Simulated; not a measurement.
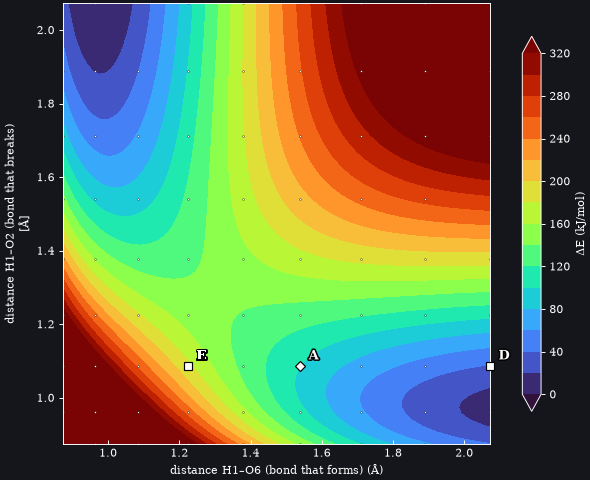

The reacting system C₂H₄O₃ (one molecule; an intramolecular 1,3-shift). Coordinates scanned: (1) distance H1–O6 (bond that forms); (2) distance H1–O2 (bond that breaks). Relaxed at each point: all other coordinates. The scan uses a 9 × 9 grid. Points are written as (first, second). All energies are given in kJ/mol relative to the lowest grid point. The reference is spin-restricted, so regions where a bond is pulled apart into radicals lie too high. The calculation used RKS PBE0-D4/def2-SVP.

Drawn: filled contours, dots at the grid points, one colour for all values above the top of the scale, lettered points. Between grid points the surface is interpolated.

Is D the lowest point of the computed grid?

Answer. No. D lies 38 kJ/mol above the lowest grid point, which is at (0.962 Å, 2.073 Å).

Rank the lettered points by energy, lowest first.

Answer. D (38 kJ/mol), A (100 kJ/mol), E (184 kJ/mol).

Time and hardware: the run behind this (9 atoms in its input) took 19 min on one thread of Arm Neoverse V2. The command was `dft run input.yaml --threads 1 --pin off --max-ram 2560MiB --backend cpu --events-out ev --progress --plain --runs-dir out`. The host was shared, and the program was a development build.
